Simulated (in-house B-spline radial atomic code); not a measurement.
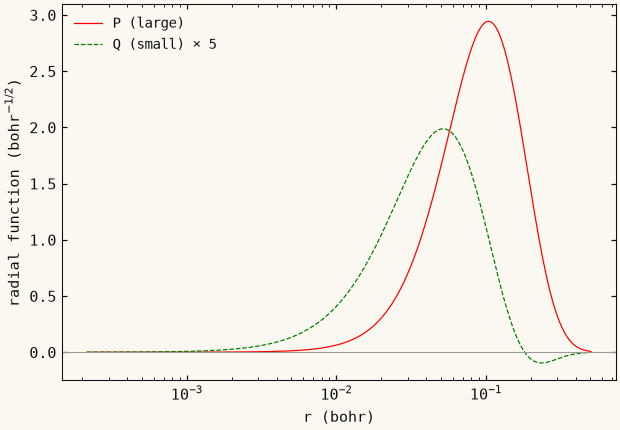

Np⁷³⁺ (Z = 93, 20 electrons); electrons: [Ar] 3d2 (open shells shared over both j by 2j + 1). Level of theory: Dirac-Hartree-Fock, average of configuration, Fermi nucleus, basis-set limit. Computed with an in-house B-spline radial code.

The plot shows the large and small radial components of one occupied spinor.

Which spinor (n, l, j) is it?

It is 3d3/2. The spinor has κ = 2: the large component has l = 2 and 0 radial nodes, the small one has l = 1. The small component carries 1.0 % of the norm; ⟨r⟩ = 0.123 bohr and the eigenvalue is −9276 eV. The nodes of P give n − l − 1 and its extent picks the shell; Q has as many nodes as P for κ < 0 and one more for κ > 0.

Run time: a run of the calculation behind this took 0.47 s on one thread (processor not recorded).
